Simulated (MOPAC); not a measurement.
# Si2H5BrO (SMILES O[SiH2][SiH2]Br): a chain of runs

We compute a geometry optimisation (singlet Si2H5BrO, PM7), then vibrational wavenumbers (singlet Si2H5BrO, PM7), then the charge distribution (singlet Si2H5BrO, PM7), then the vertical excitations (singlet Si2H5BrO, INDO/S(6 orbitals)), then the energy (doublet Si2H5BrO−, PM7), then a structure relaxation (doublet Si2H5BrO−, PM7) of BrH5OSi2. 

The calculation is run with MOPAC 23.2.5.

7 further runs of the same task are left out: 3 that didn't finish, 4 set aside as unsound or not needed.

### Step 1. The system as given

Si2H5BrO: 9 atoms, total charge 0, spin state singlet. As SMILES, `O[SiH2][SiH2]Br`. All atoms were displaced at random from a relaxed shape. The run starts from this shape.

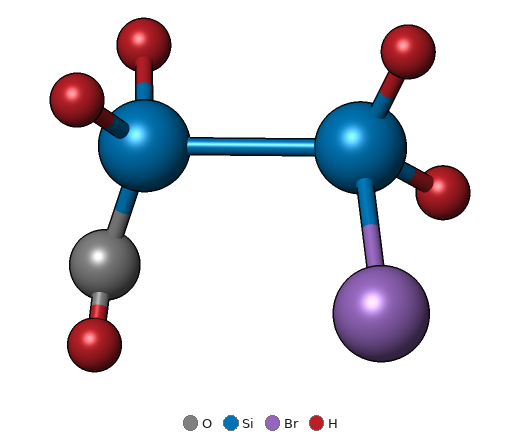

Viewed from a chosen angle; oxygen grey, silicon blue, bromine purple, hydrogen red.

### Step 2. A structure relaxation at PM7 (run 1)

Input file run.mop:

```
PM7 GRADIENTS CYCLES=300 BFGS GNORM=0.01 THREADS=1 AUX(PRECISION=6)


O     -0.194088 +1     0.973737 +1    -1.650432 +1
Si     0.488608 +1     0.952613 +1    -0.352012 +1
Si     0.061093 +1    -1.117701 +1     0.807236 +1
Br    -2.242742 +1    -1.240142 +1     0.855201 +1
H     -1.130396 +1     1.044338 +1    -1.899535 +1
H      0.195098 +1     2.072855 +1     0.547118 +1
H      2.067708 +1     0.815352 +1    -0.559589 +1
H      0.250950 +1    -2.341510 +1     0.092174 +1
H      0.419686 +1    -1.209085 +1     2.130515 +1
```

Run with:

```bash
$ mopac run.mop
```

run.out:

```text
MOPAC v23.2.5
PM7 CALCULATION RESULTS

 *  PM7        - The PM7 Hamiltonian to be used
 *  BFGS       - USE THE BFGS GEOMETRY OPTIMIZER
 *  THREADS=1  - MULTI-THREADING NOT USED
 *  CYCLES=    - DO A MAXIMUM OF 300 STEPS
 *  GNORM      - EXIT WHEN GRADIENT NORM DROPS BELOW 0.010
 *  AUX        - OUTPUT AUXILIARY INFORMATION
 *  GRADIENTS  - ALL GRADIENTS TO BE PRINTED
PM7 GRADIENTS CYCLES=300 BFGS GNORM=0.01 THREADS=1 AUX(PRECISION=6)

   ATOM   CHEMICAL          X               Y               Z
  NUMBER   SYMBOL      (ANGSTROMS)     (ANGSTROMS)     (ANGSTROMS)

     1       O         -0.19408800  *   0.97373700  *  -1.65043200  *
     2      Si          0.48860800  *   0.95261300  *  -0.35201200  *
     3      Si          0.06109300  *  -1.11770100  *   0.80723600  *
     4      Br         -2.24274200  *  -1.24014200  *   0.85520100  *
     5       H         -1.13039600  *   1.04433800  *  -1.89953500  *
     6       H          0.19509800  *   2.07285500  *   0.54711800  *
     7       H          2.06770800  *   0.81535200  *  -0.55958900  *
     8       H          0.25095000  *  -2.34151000  *   0.09217400  *
     9       H          0.41968600  *  -1.20908500  *   2.13051500  *

          CARTESIAN COORDINATES

    NO.       ATOM           X           Y           Z

     1         O         -0.1941      0.9737     -1.6504
     2        Si          0.4886      0.9526     -0.3520
     3        Si          0.0611     -1.1177      0.8072
     4        Br         -2.2427     -1.2401      0.8552
     5         H         -1.1304      1.0443     -1.8995
     6         H          0.1951      2.0729      0.5471
     7         H          2.0677      0.8154     -0.5596
     8         H          0.2510     -2.3415      0.0922
     9         H          0.4197     -1.2091      2.1305

           Empirical Formula: H5 O Si2 Br  =     9 atoms

      MOLECULAR POINT GROUP   :   C1

      RHF CALCULATION, NO. OF DOUBLY OCCUPIED LEVELS = 13

          Geometry optimization using BFGS
 CYCLE:     1 TIME:   0.012 TIME LEFT:  2.00D  GRAD.:    45.947 HEAT: -92.85226
 CYCLE:     2 TIME:   0.008 TIME LEFT:  2.00D  GRAD.:    26.045 HEAT: -94.48155
 CYCLE:     3 TIME:   0.008 TIME LEFT:  2.00D  GRAD.:    14.495 HEAT: -95.28764
 CYCLE:     4 TIME:   0.008 TIME LEFT:  2.00D  GRAD.:     8.663 HEAT: -95.82625
 CYCLE:     5 TIME:   0.008 TIME LEFT:  2.00D  GRAD.:     6.145 HEAT: -95.97899
 CYCLE:     6 TIME:   0.008 TIME LEFT:  2.00D  GRAD.:     3.866 HEAT: -96.09135
 CYCLE:     7 TIME:   0.008 TIME LEFT:  2.00D  GRAD.:     3.182 HEAT: -96.15625
 CYCLE:     8 TIME:   0.008 TIME LEFT:  2.00D  GRAD.:     2.648 HEAT: -96.17880
 CYCLE:     9 TIME:   0.008 TIME LEFT:  2.00D  GRAD.:     2.032 HEAT: -96.18934
 CYCLE:    10 TIME:   0.008 TIME LEFT:  2.00D  GRAD.:     1.525 HEAT: -96.19541
 CYCLE:    11 TIME:   0.008 TIME LEFT:  2.00D  GRAD.:     1.156 HEAT: -96.20032
 CYCLE:    12 TIME:   0.008 TIME LEFT:  2.00D  GRAD.:     0.927 HEAT: -96.20355
 CYCLE:    13 TIME:   0.008 TIME LEFT:  2.00D  GRAD.:     0.788 HEAT: -96.20600
 CYCLE:    14 TIME:   0.008 TIME LEFT:  2.00D  GRAD.:     0.703 HEAT: -96.20780
 CYCLE:    15 TIME:   0.008 TIME LEFT:  2.00D  GRAD.:     1.162 HEAT: -96.21132
 CYCLE:    16 TIME:   0.016 TIME LEFT:  2.00D  GRAD.:     1.366 HEAT: -96.21975
 CYCLE:    17 TIME:   0.008 TIME LEFT:  2.00D  GRAD.:     0.779 HEAT: -96.22273
 CYCLE:    18 TIME:   0.008 TIME LEFT:  2.00D  GRAD.:     0.494 HEAT: -96.22415
 CYCLE:    19 TIME:   0.008 TIME LEFT:  2.00D  GRAD.:     0.684 HEAT: -96.22540
 CYCLE:    20 TIME:   0.004 TIME LEFT:  2.00D  GRAD.:     0.853 HEAT: -96.22681
 CYCLE:    21 TIME:   0.008 TIME LEFT:  2.00D  GRAD.:     0.879 HEAT: -96.22876
 CYCLE:    22 TIME:   0.008 TIME LEFT:  2.00D  GRAD.:     0.724 HEAT: -96.23063
 CYCLE:    23 TIME:   0.008 TIME LEFT:  2.00D  GRAD.:     0.680 HEAT: -96.23304
 CYCLE:    24 TIME:   0.008 TIME LEFT:  2.00D  GRAD.:     0.745 HEAT: -96.23519
 CYCLE:    25 TIME:   0.008 TIME LEFT:  2.00D  GRAD.:     0.753 HEAT: -96.23705
 CYCLE:    26 TIME:   0.008 TIME LEFT:  2.00D  GRAD.:     0.422 HEAT: -96.23789
 CYCLE:    27 TIME:   0.008 TIME LEFT:  2.00D  GRAD.:     0.329 HEAT: -96.23823
 CYCLE:    28 TIME:   0.004 TIME LEFT:  2.00D  GRAD.:     0.309 HEAT: -96.23847
 CYCLE:    29 TIME:   0.008 TIME LEFT:  2.00D  GRAD.:     0.398 HEAT: -96.23886
 CYCLE:    30 TIME:   0.008 TIME LEFT:  2.00D  GRAD.:     0.421 HEAT: -96.23925
 CYCLE:    31 TIME:   0.012 TIME LEFT:  2.00D  GRAD.:     0.145 HEAT: -96.23953
 CYCLE:    32 TIME:   0.008 TIME LEFT:  2.00D  GRAD.:     0.100 HEAT: -96.23961
 CYCLE:    33 TIME:   0.004 TIME LEFT:  2.00D  GRAD.:     0.060 HEAT: -96.23964
 CYCLE:    34 TIME:   0.008 TIME LEFT:  2.00D  GRAD.:     0.025 HEAT: -96.23964
 CYCLE:    35 TIME:   0.008 TIME LEFT:  2.00D  GRAD.:     0.020 HEAT: -96.23965
 CYCLE:    36 TIME:   0.004 TIME LEFT:  2.00D  GRAD.:     0.042 HEAT: -96.23965
 CYCLE:    37 TIME:   0.012 TIME LEFT:  2.00D  GRAD.:     0.049 HEAT: -96.23965
 CYCLE:    38 TIME:   0.004 TIME LEFT:  2.00D  GRAD.:     0.032 HEAT: -96.23965
 CYCLE:    39 TIME:   0.012 TIME LEFT:  2.00D  GRAD.:     0.018 HEAT: -96.23966
 CYCLE:    40 TIME:   0.012 TIME LEFT:  2.00D  GRAD.:     0.019 HEAT: -96.23966
 CYCLE:    41 TIME:   0.008 TIME LEFT:  2.00D  GRAD.:     0.012 HEAT: -96.23966
 CYCLE:    42 TIME:   0.016 TIME LEFT:  2.00D  GRAD.:     0.016 HEAT: -96.23966
 CYCLE:    43 TIME:   0.012 TIME LEFT:  2.00D  GRAD.:     0.015 HEAT: -96.23966
 CYCLE:    44 TIME:   0.004 TIME LEFT:  2.00D  GRAD.:     0.013 HEAT: -96.23966
 CYCLE:    45 TIME:   0.016 TIME LEFT:  2.00D  GRAD.:     0.011 HEAT: -96.23966
 CYCLE:    46 TIME:   0.008 TIME LEFT:  2.00D  GRAD.:     0.013 HEAT: -96.23966
 CYCLE:    47 TIME:   0.012 TIME LEFT:  2.00D  GRAD.:     0.013 HEAT: -96.23966
 CYCLE:    48 TIME:   0.004 TIME LEFT:  2.00D  GRAD.:     0.013 HEAT: -96.23966
 CYCLE:    49 TIME:   0.016 TIME LEFT:  2.00D  GRAD.:     0.017 HEAT: -96.23966
 CYCLE:    50 TIME:   0.008 TIME LEFT:  2.00D  GRAD.:     0.014 HEAT: -96.23966
 CYCLE:    51 TIME:   0.008 TIME LEFT:  2.00D  GRAD.:     0.012 HEAT: -96.23966
 CYCLE:    52 TIME:   0.012 TIME LEFT:  2.00D  GRAD.:     0.014 HEAT: -96.23966
 CYCLE:    53 TIME:   0.016 TIME LEFT:  2.00D  GRAD.:     0.015 HEAT: -96.23966
 CYCLE:    54 TIME:   0.012 TIME LEFT:  2.00D  GRAD.:     0.018 HEAT: -96.23966
 CYCLE:    55 TIME:   0.012 TIME LEFT:  2.00D  GRAD.:     0.018 HEAT: -96.23966
 CYCLE:    56 TIME:   0.008 TIME LEFT:  2.00D  GRAD.:     0.024 HEAT: -96.23966
 CYCLE:    57 TIME:   0.012 TIME LEFT:  2.00D  GRAD.:     0.021 HEAT: -96.23966
 TEST ON GRADIENT SATISFIED
PETERS TEST SATISFIED

 -------------------------------------------------------------------------------
 PM7 GRADIENTS CYCLES=300 BFGS GNORM=0.01 THREADS=1 AUX(PRECISION=6)

     PETERS TEST WAS SATISFIED IN BFGS OPTIMIZATION
     SCF FIELD WAS ACHIEVED

                              PM7 CALCULATION

          FINAL HEAT OF FORMATION =        -96.23966 KCAL/MOL =    -402.66673 KJ/MOL

          COSMO AREA              =        142.91 SQUARE ANGSTROMS
          COSMO VOLUME            =        140.26 CUBIC ANGSTROMS

          GRADIENT NORM           =          0.00917          =       0.00306 PER ATOM
          IONIZATION POTENTIAL    =         10.206016 EV
          HOMO LUMO ENERGIES (EV) =        -10.206 -0.422
          NO. OF FILLED LEVELS    =         13
          MOLECULAR WEIGHT        =        157.1139         POINT GROUP:  C1

          MOLECULAR DIMENSIONS (Angstroms)

            Atom       Atom       Distance
            H     9    H     5     4.91614
            H     7   Br     4     4.81950
            H     8    H     6     3.79648

          SCF CALCULATIONS        =         91

          WALL-CLOCK TIME         =      0.535 SECONDS
          COMPUTATION TIME        =      0.451 SECONDS

       FINAL  POINT  AND  DERIVATIVES

   PARAMETER     ATOM    TYPE            VALUE        GRADIENT
      1          1  O    CARTESIAN X    -0.192703      0.001979  KCAL/ANGSTROM
      2          1  O    CARTESIAN Y     0.905878     -0.003266  KCAL/ANGSTROM
      3          1  O    CARTESIAN Z    -1.711533      0.000956  KCAL/ANGSTROM
      4          2 Si    CARTESIAN X     0.508799      0.000251  KCAL/ANGSTROM
      5          2 Si    CARTESIAN Y     0.782632      0.000099  KCAL/ANGSTROM
      6          2 Si    CARTESIAN Z    -0.285778     -0.000900  KCAL/ANGSTROM
      7          3 Si    CARTESIAN X    -0.038937      0.000215  KCAL/ANGSTROM
      8          3 Si    CARTESIAN Y    -1.065858      0.004740  KCAL/ANGSTROM
      9          3 Si    CARTESIAN Z     0.808512      0.003717  KCAL/ANGSTROM
     10          4 Br    CARTESIAN X    -2.222066      0.000092  KCAL/ANGSTROM
     11          4 Br    CARTESIAN Y    -1.086010     -0.001566  KCAL/ANGSTROM
     12          4 Br    CARTESIAN Z     1.103418      0.000556  KCAL/ANGSTROM
     13          5  H    CARTESIAN X    -1.112065      0.001509  KCAL/ANGSTROM
     14          5  H    CARTESIAN Y     1.060034      0.001744  KCAL/ANGSTROM
     15          5  H    CARTESIAN Z    -1.936929     -0.002306  KCAL/ANGSTROM
     16          6  H    CARTESIAN X     0.206692     -0.000332  KCAL/ANGSTROM
     17          6  H    CARTESIAN Y     1.933094      0.000142  KCAL/ANGSTROM
     18          6  H    CARTESIAN Z     0.576297     -0.001671  KCAL/ANGSTROM
     19          7  H    CARTESIAN X     1.950678     -0.001675  KCAL/ANGSTROM
     20          7  H    CARTESIAN Y     0.806269     -0.000677  KCAL/ANGSTROM
     21          7  H    CARTESIAN Z    -0.554034      0.000031  KCAL/ANGSTROM
     22          8  H    CARTESIAN X     0.366607      0.000952  KCAL/ANGSTROM
     23          8  H    CARTESIAN Y    -2.252759     -0.001323  KCAL/ANGSTROM
     24          8  H    CARTESIAN Z     0.049954      0.000019  KCAL/ANGSTROM
     25          9  H    CARTESIAN X     0.639493     -0.002991  KCAL/ANGSTROM
     26          9  H    CARTESIAN Y    -1.120083      0.000109  KCAL/ANGSTROM
     27          9  H    CARTESIAN Z     2.106286     -0.000403  KCAL/ANGSTROM

   ATOM   CHEMICAL          X               Y               Z
  NUMBER   SYMBOL      (ANGSTROMS)     (ANGSTROMS)     (ANGSTROMS)

     1       O         -0.19270251  *   0.90587834  *  -1.71153336  *
     2      Si          0.50879895  *   0.78263154  *  -0.28577800  *
     3      Si         -0.03893700  *  -1.06585839  *   0.80851152  *
     4      Br         -2.22206643  *  -1.08601000  *   1.10341782  *
     5       H         -1.11206514  *   1.06003391  *  -1.93692880  *
     6       H          0.20669165  *   1.93309429  *   0.57629728  *
     7       H          1.95067777  *   0.80626887  *  -0.55403381  *
     8       H          0.36660672  *  -2.25275928  *   0.04995428  *
     9       H          0.63949258  *  -1.12008337  *   2.10628607  *

                             CARTESIAN COORDINATES

   1    O       -0.192702506     0.905878345    -1.711533357
   2   Si        0.508798954     0.782631535    -0.285778000
   3   Si       -0.038937001    -1.065858392     0.808511522
   4   Br       -2.222066431    -1.086009997     1.103417822
   5    H       -1.112065144     1.060033913    -1.936928804
   6    H        0.206691646     1.933094286     0.576297278
   7    H        1.950677769     0.806268875    -0.554033812
   8    H        0.366606720    -2.252759275     0.049954280
   9    H        0.639492582    -1.120083369     2.106286075

           Empirical Formula: H5 O Si2 Br  =     9 atoms

      MOLECULAR POINT GROUP   :   C1

                  EIGENVALUES
 -29.94857 -26.94464 -20.05073 -18.01043 -15.77987 -14.28522 -14.02991 -13.47880
 -12.50897 -12.06367 -11.49065 -10.56453 -10.20602  -0.42188   0.21357   0.97617
   1.87540   2.22773   4.84066   6.10226   8.07254  18.95655  19.31501  20.08868
  20.32877  20.54297  22.25020  22.81692  23.14901  23.33767  24.45072 258.71323
 258.92140 258.92803 259.40752 259.40939

              NET ATOMIC CHARGES AND DIPOLE CONTRIBUTIONS

  ATOM NO.   TYPE          CHARGE      No. of ELECS.   s-Pop       p-Pop       d-Pop
    1          O          -0.702833        6.7028     1.69032     5.01252
    2         Si           0.197730        3.8023     0.87586     2.71263     0.21377
    3         Si           0.001145        3.9989     0.88383     2.95301     0.16201
    4         Br          -0.170923        7.1709     1.90586     5.26283     0.00223
    5          H           0.392913        0.6071     0.60709
    6          H           0.065915        0.9341     0.93408
    7          H           0.084345        0.9157     0.91565
    8          H           0.068664        0.9313     0.93134
    9          H           0.063045        0.9370     0.93696
 DIPOLE           X         Y         Z       TOTAL
 POINT-CHG.     2.029     0.428     1.562     2.596
 HYBRID        -1.293     0.018    -1.000     1.635
 SUM            0.736     0.446     0.562     1.027

          ATOMIC ORBITAL ELECTRON POPULATIONS

     Atom    s        px        py        pz      x^2-y^2     xz        z^2       yz        xy
    1  O   1.69032   1.47513   1.89878   1.63860
    2 Si   0.87586   0.98208   1.04760   0.68296   0.03758   0.04017   0.06030   0.06400   0.01173
    3 Si   0.88383   0.75564   1.11171   1.08567   0.04887   0.03925   0.02384   0.02035   0.02968
    4 Br   1.90586   1.35303   1.96051   1.94930   0.00077   0.00058   0.00026   0.00005   0.00057
    5  H   0.60709
    6  H   0.93408
    7  H   0.91565
    8  H   0.93134
    9  H   0.93696

 *                    *
 * JOB ENDED NORMALLY *
 *                    *

 TOTAL JOB TIME:             0.54 SECONDS

 == MOPAC DONE ==
```

Run time: 0.57 s. Hardware: 1 thread of Arm Neoverse N1, shared host.

Step by step:

```csv
step,energy from the first frame kept (eV),largest force (eV/Å)
0,0.0000,1.3453
3,-0.1290,0.2295
6,-0.1433,0.0884
9,-0.1450,0.0376
12,-0.1454,0.0168
15,-0.1460,0.0332
18,-0.1463,0.0171
21,-0.1465,0.0178
24,-0.1468,0.0193
27,-0.1468,0.0079
30,-0.1469,0.0036
33,-0.1469,0.0007
36,-0.1469,0.0011
39,-0.1469,0.0004
42,-0.1469,0.0003
45,-0.1469,0.0003
48,-0.1469,0.0006
51,-0.1469,0.0003
54,-0.1469,0.0004
56,-0.1469,0.0006
```

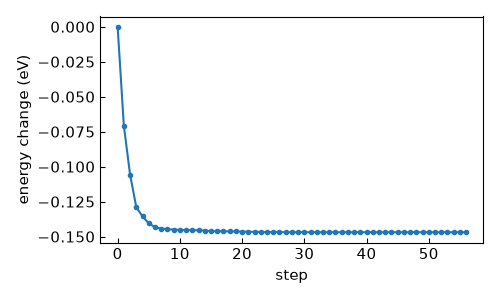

Energy along the run.

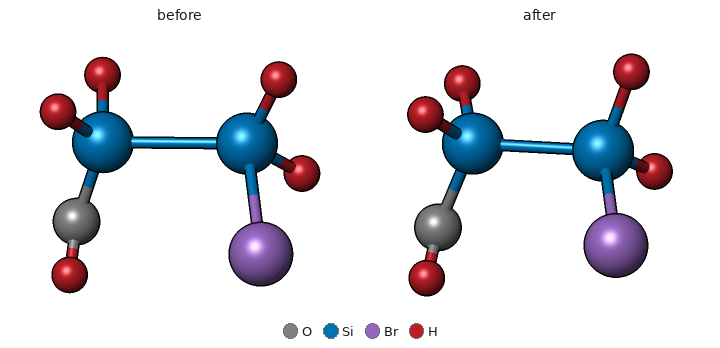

Before and after, at one scale.

After the run. Bond lengths: O1–Si2 1.594 Å, Si2–Si3 2.217 Å, Si3–Br4 2.203 Å, O1–H5 0.959 Å, Si2–H6 1.469 Å, Si2–H7 1.467 Å, Si3–H8 1.466 Å, Si3–H9 1.465 Å. Some angles: O1–Si2–Si3 113.4°, Si2–Si3–Br4 108.6°, O1–Si2–H6 112.0°, O1–Si2–H7 105.5°, Si3–Si2–H6 108.2°, Si3–Si2–H7 110.3°, Si2–O1–H5 130.1°, Si2–Si3–H8 110.6°, Si2–Si3–H9 110.7°, Br4–Si3–H8 109.6°.

### Step 3. Vibrational wavenumbers at PM7 (run 2)

Input file run.mop:

```
PM7 THERMO ISOTOPE FORCE AUX(PRECISION=6) THREADS=1
PM7 frequencies
O[SiH2][SiH2]Br
O     -0.192703 1     0.905878 1    -1.711533 1
Si     0.508799 1     0.782632 1    -0.285778 1
Si    -0.038937 1    -1.065858 1     0.808512 1
Br    -2.222066 1    -1.086010 1     1.103418 1
H     -1.112065 1     1.060034 1    -1.936929 1
H      0.206692 1     1.933094 1     0.576297 1
H      1.950678 1     0.806269 1    -0.554034 1
H      0.366607 1    -2.252759 1     0.049954 1
H      0.639493 1    -1.120083 1     2.106286 1
```

Run with:

```bash
$ mopac run.mop
```

run.out, cut to the lines that bear on the results:

```text
MOPAC v23.2.5
PM7 CALCULATION RESULTS
[...]
           Empirical Formula: H5 O Si2 Br  =     9 atoms
      MOLECULAR POINT GROUP   :   C1
[...]
 DIPOLE           X         Y         Z       TOTAL
 POINT-CHG.     2.257    -1.072     0.704     2.596
 HYBRID        -1.465     0.429    -0.585     1.635
 SUM            0.792    -0.644     0.118     1.027
          GRADIENT NORM =   0.03065
[...]
           FORCE CONSTANT IN CARTESIAN COORDINATES (Millidynes/A)
    ATOM   CHEMICAL       X               Y               Z
   NUMBER   SYMBOL  FORCE CONSTANT  FORCE CONSTANT  FORCE CONSTANT
      1       O        6.117991        0.559165        2.284428
      2      Si        5.890876        3.489800        4.653367
      3      Si        4.069928        3.097854        3.909345
      4      Br        0.393967        0.802556        1.924685
      5       H        2.506587        0.298254        1.913608
      6       H        0.673665        0.958961        1.907705
      7       H        0.508907        0.924938        2.124426
      8       H        0.447738        0.953410        2.080741
      9       H        2.987365        0.249517        0.259547
[...]
 * JOB ENDED NORMALLY *
[...]
```

Run time: 0.55 s. Hardware: 1 thread of Arm Neoverse N1, shared host.

(Part 1 of 4 ends here.)
